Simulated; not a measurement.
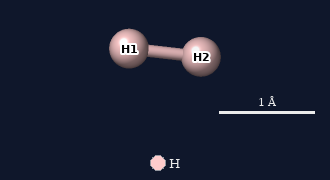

**Figure 1.** The structure (ball-and-stick view of the molecule without its box, seen at an oblique angle; atoms are numbered from 1 in the order of the input). Bond lengths as drawn: H–H 0.77 Å.

Single-point calculation of H

- system: H (Pmmm, 2 atoms in the cell)
- method: DFT, LDA, all-electron LAPW, scalar-relativistic, no spin polarisation

Figures and captions count atoms from 1; the log counts them from 0 in places.

**The input**
```yaml
crystal:
  lattice:
    - [9.0, 0.0, 0.0]
    - [0.0, 9.2, 0.0]
    - [0.0, 0.0, 9.8]
  atoms:
    - { symbol: H, position: [0.5, 0.5, 0.460955014] }
    - { symbol: H, position: [0.5, 0.5, 0.539044986] }
kpoints:
  mp_grid: { grid: [1, 1, 1] }
scf:
  occupations: { method: fermi_dirac, width: 0.01 }
hamiltonian:
  xc: lda
  pseudopotentials: { kind: all_electron, lapw: { basis_error: 0.0005 } }
output:
  forces: true
  stress: true
  eigenvalues: true
```

Command:
```bash
dft run input.yaml --threads 4 --pin off --max-ram 10240MiB --backend cpu --events-out ev --progress --plain --runs-dir out
```

**What the program printed**
```
LAPW: plane waves up to 14.115 Å⁻¹, error target 5.0e-4 eV per atom; small_component_spin mean_spin; H in spheres of 0.383 Å, 1 of its electrons in bands, Dirac shells [] (how accurate: hamiltonian.pseudopotentials.lapw.basis_error, Limitations)
Engine: dft, aarch64-unknown-linux-gnu
Pseudopotentials: kind: all_electron
Pseudopotential: H, LAPW, valence charge 1, lapw/all_electron/scalar/gaussian/H, Koelling and Harmon's equation, gaussian nucleus
Functional definition: SPW92
  exchange = slater_x
  correlation = pw_c
Crystal: 2 atoms, lattice volume = 811.440 Å³
Basis set: ecut = 759.0323043199218 eV, 38513 PW (Γ), exchange–correlation at level 2
Bands: 5, of which v1, the nominal top of the filled ones, is band 1 counted from 1 (0 counted from 0)
Symmetry: 8 space group operations
Space group: Pmmm (ITA 47), of the structure as read, at distance tolerance 9.3e-5 Å
k-points: 1
Non-local potential: H, projectors of the file, none
Initial density: superposition of atomic densities (neutral atoms: chi_scale 0, normalization atom)
Initial wavefunctions: plane waves of lowest kinetic energy (no species holds an atomic orbital)
Functional: x = slater, c = lda
iter 1 solved again at ethr=7.91e-2 eV; its pass at ethr=1.00e-1 eV (dr2=1.58e0 eV) is discarded
SCF iter   1: F=—  HF=-31.679440 eV  |F-HF|=—  |Δ(HF+E_count)|=         —  Δρ=1.52e-2  dr2=1.59e0  ethr=7.91e-2  ⟨swp⟩=2.0  Hψ=39  notcnv=0
preconditioner: auto → Resta (q_TF=auto, 1.003 Å⁻¹)  ε∞=1.0  [insulator: Δε(μ)=12.613 eV  Ē_g=13.337 eV  σ=0.010 eV  W_gap=1.00  n_scr=18 (ndim 8)  ℏωp=1.8 eV  f_vac=0.841  D(μ)=0.00/eV (n_scr^D=0)  ε∞_Penn≈1.0  vacuum switching on, ρ_ref=1.3e-2 e/Å³]
SCF iter   2: F=—  HF=-31.046148 eV  |F-HF|=—  |Δ(HF+E_count)|=   6.33e-1  Δρ=5.37e-3  dr2=2.05e-1  ethr=7.91e-2  ⟨swp⟩=2.0  Hψ=14  notcnv=0
iter 3 solved again at ethr=5.42e-5 eV; its pass at ethr=1.03e-2 eV (dr2=1.08e-3 eV) is discarded
SCF iter   3: F=—  HF=-30.958191 eV  |F-HF|=—  |Δ(HF+E_count)|=   8.80e-2  Δρ=5.00e-4  dr2=1.08e-3  ethr=5.42e-5  ⟨swp⟩=3.0  Hψ=37  notcnv=0  defer=4
SCF iter   4: F=—  HF=-30.957836 eV  |F-HF|=—  |Δ(HF+E_count)|=         —  Δρ=5.72e-5  dr2=3.23e-5  ethr=5.39e-5  ⟨swp⟩=3.0  Hψ=18  notcnv=0
the basis was enlarged: its passes take 9.9 KiB over the memory plan, 1 of 1 planned eigensolver slots
SCF iter   5: F=—  HF=-30.957826 eV  |F-HF|=—  |Δ(HF+E_count)|=   1.03e-5  Δρ=8.45e-6  dr2=5.71e-7  ethr=1.61e-6  ⟨swp⟩=4.0  Hψ=19  notcnv=0
SCF iter   6: F=-30.957826 eV  HF=-30.957826 eV  |F-HF|=4.90e-9  |Δ(HF+E_count)|=   2.83e-8  Δρ=1.60e-6  dr2=1.09e-8  ethr=2.86e-8  ⟨swp⟩=3.0  Hψ=11  notcnv=0
SCF 1 converged in 6 iterations: F = -30.957826 eV  dr2 = 1.09e-8
```

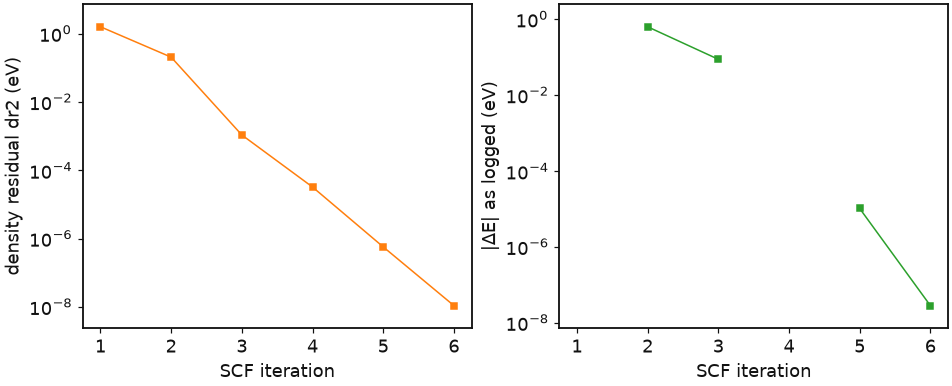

**Figure 2.** Convergence of the self-consistent field: density residual dr2 and size of the energy change against the SCF iteration. The residual falls at every step.

```
SCF converged after 6 iterations
Free energy (F): -30.957826 eV
Harris-Foulkes:  -30.957826 eV  (|F-HF|=4.90e-9)
Internal energy: -30.957826 eV  (E = F + TS)
E sigma→0 (E₀):  -30.957826 eV
Fermi energy:    -5.131510 eV
--- Per-component energies (eV) ---
  E_band       = -20.208930
  E_kinetic    = 29.519460
  E_xc         = -17.572180
  E_electrostatic = -42.905106  (all electrons and nuclei)
  E_smearing   = -0.000000  (= −TS)
  E_closure    = 0.000000  (closes the sum)
  E_atoms      = -24.254710  (free atoms, spherical and without spin; not in F)
  Σ components = -30.957826   (vs F -30.957826, Δ=0.00e0)
  Basis errors (estimates in eV, not in F): energy 4.2e-4 per atom: plane waves 4.2e-4 (2.7e-4 summed), levels above the bands 3.9e-285, relativity 6.7e-10, radial functions 9.0e-6, core shells 0.0e0; eigenvalues (radial functions only) 2.2e-6; not estimated: angular momenta, meshes, grids; target (lapw.basis_error) 5.0e-4; muffin-tin radii H 0.383 Å
--- Forces (eV/Å), atoms counted from 1 ---
  atom   1  H     -0.00000000     0.00000000    -0.00045576
  atom   2  H     -0.00000000     0.00000000     0.00045576
  max |Σ_I F_I| component: 3.31e-24 eV/Å
--- Stress (GPa, compression-positive) ---
       -0.000250       0.000000       0.000000
        0.000000      -0.000239       0.000000
        0.000000       0.000000       0.000080
  P = ⅓ Tr σ = -0.0001 GPa (-0.001 kbar)
--- Band table (eV) ---
  k-point 0: bands = ["-10.1045", "-0.1586", "0.3650", "1.1301", "1.1846"]
```

**Summary**

- outcome: converged
- space group (tolerance 0.01 Å): Pmmm (47)
- electrons in bands (core shells apart): 2
- free energy: −30.9578 eV
- Fermi energy: −5.132 eV
- gap on the k-point mesh: 9.95 eV
- pressure: 0.00 GPa
- largest force (length of the vector): under 0.001 eV/Å
- hardware: 4 threads of Arm Neoverse V1, 24 GiB of memory available, shared host
- wall time: 6.1 s (CPU time 20 s)
- peak memory: 1.1 GiB
